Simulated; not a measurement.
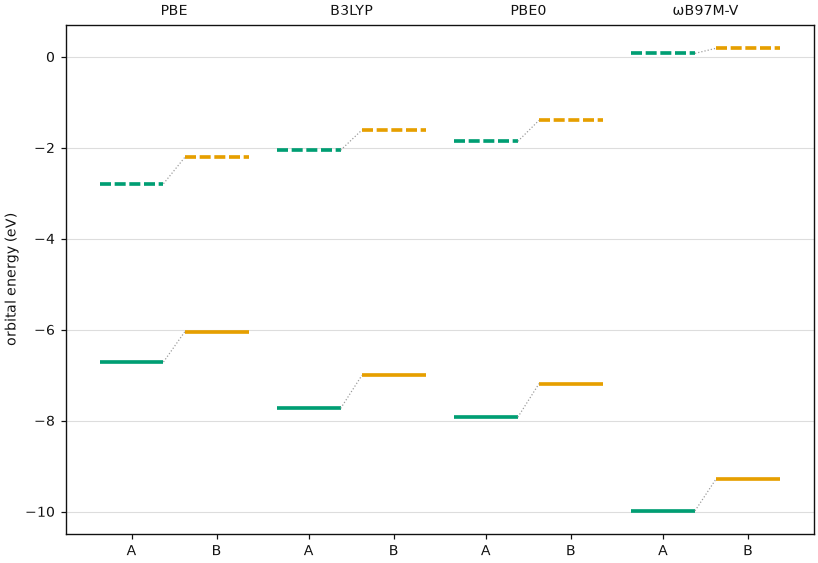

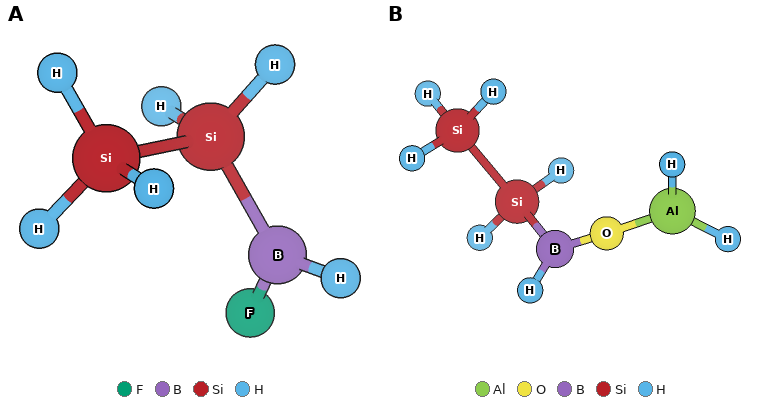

One change: A, BSi₂H₆F (SMILES FB[SiH2][SiH3]), becomes B, AlBSi₂H₈O (SMILES [AlH2][O]B[SiH2][SiH3]). F on B is replaced by AlH₂O (bound through O). HOMO (solid) and LUMO (dashed) computed in def2-TZVPP at PBE0-D4/def2-TZVP geometries, both minima by their frequencies, gas phase. Empty levels above zero depend strongly on the basis.

What does the change do to HOMO and LUMO?

Answer. PBE: the HOMO rises by 0.66 eV, the LUMO rises by 0.58 eV, and the separation goes from 3.92 to 3.83 eV. B3LYP: the HOMO rises by 0.73 eV, the LUMO rises by 0.44 eV, and the separation goes from 5.68 to 5.39 eV. PBE0: the HOMO rises by 0.74 eV, the LUMO rises by 0.46 eV, and the separation goes from 6.07 to 5.79 eV. ωB97M-V: the HOMO rises by 0.71 eV, the LUMO rises by 0.11 eV, and the separation goes from 10.06 to 9.46 eV.

Do the functionals agree on the effect?

Answer. They agree on the direction for both levels; the HOMO shift lies between 0.66 and 0.74 eV and the LUMO shift between 0.11 and 0.58 eV, while the separations themselves differ by up to 6.1 eV between functionals.

Known limits of this run: one conformer of each flexible molecule.
